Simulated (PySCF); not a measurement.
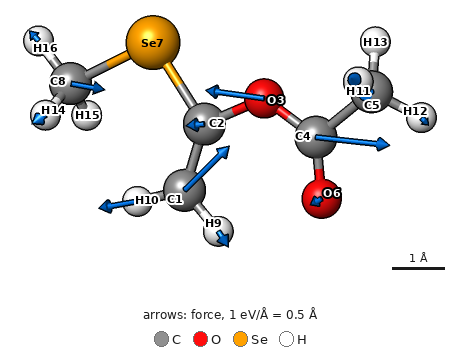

Starting geometry of C5H8O2Se with the computed forces as blue arrows. Style: ball-and-stick. Shown at a tilt.

The start comes from GFN2-xTB. Its atoms were then displaced at random by about 0.01 Å.

Method: PySCF, PBE0-D3(BJ)/def2-SVP geometry optimisation, gas phase. 

Is this structure relaxed? If not, where do the atoms go?

It isn't relaxed: the largest force vector, on C4, is 3.20 eV/Å. The final displacements have little in common with the starting forces (cosine between the two patterns 0.07). H11 moves most after the best rigid fit: 0.43 Å. Largest moves by element: H 0.43 Å, Se 0.12 Å, C 0.11 Å, O 0.04 Å. Among the contacts that change: O3–C4 1.302 → 1.359 Å, C1–H10 1.047 → 1.089 Å, C4–C5 1.530 → 1.499 Å, C5–H11 1.071 → 1.100 Å. Bond angles that change, for instance: O3–C4–O6 128.2° → 124.8°, C5–C4–O6 122.5° → 126.0°, H14–C8–H16 112.5° → 109.3°. Among other motions, groups turn about C4–C5 by about 25°. Over 18 geometry steps the energy falls by 0.221 eV. Cost: 4.4 min on 1 thread of Arm Neoverse V2 (shared host).
